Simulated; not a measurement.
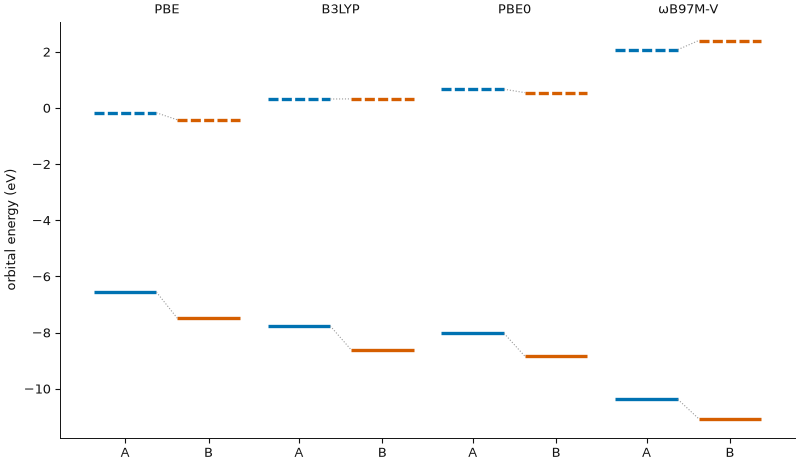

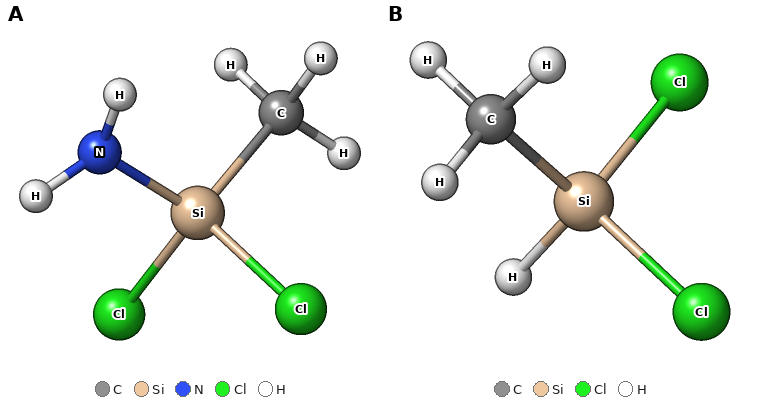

One change: A, CH₅Cl₂NSi (SMILES C[Si](N)(Cl)Cl), becomes B, CH₄Cl₂Si (SMILES C[SiH](Cl)Cl). NH₂ on Si is replaced by H. HOMO (solid) and LUMO (dashed) computed in def2-TZVPP at PBE0-D4/def2-TZVP geometries, both minima by their frequencies, gas phase. Empty levels above zero depend strongly on the basis.

Question: What does the change do to HOMO and LUMO?

Answer: PBE: the HOMO falls by 0.93 eV, the LUMO falls by 0.25 eV, and the separation goes from 6.38 to 7.06 eV. B3LYP: the HOMO falls by 0.85 eV, the LUMO hardly moves, and the separation goes from 8.08 to 8.93 eV. PBE0: the HOMO falls by 0.82 eV, the LUMO falls by 0.12 eV, and the separation goes from 8.69 to 9.39 eV. ωB97M-V: the HOMO falls by 0.69 eV, the LUMO rises by 0.32 eV, and the separation goes from 12.46 to 13.47 eV.

Question: Do the functionals agree on the effect?

Answer: Not on every direction; the HOMO shift lies between −0.93 and −0.69 eV and the LUMO shift between −0.25 and 0.32 eV, while the separations themselves differ by up to 6.4 eV between functionals.
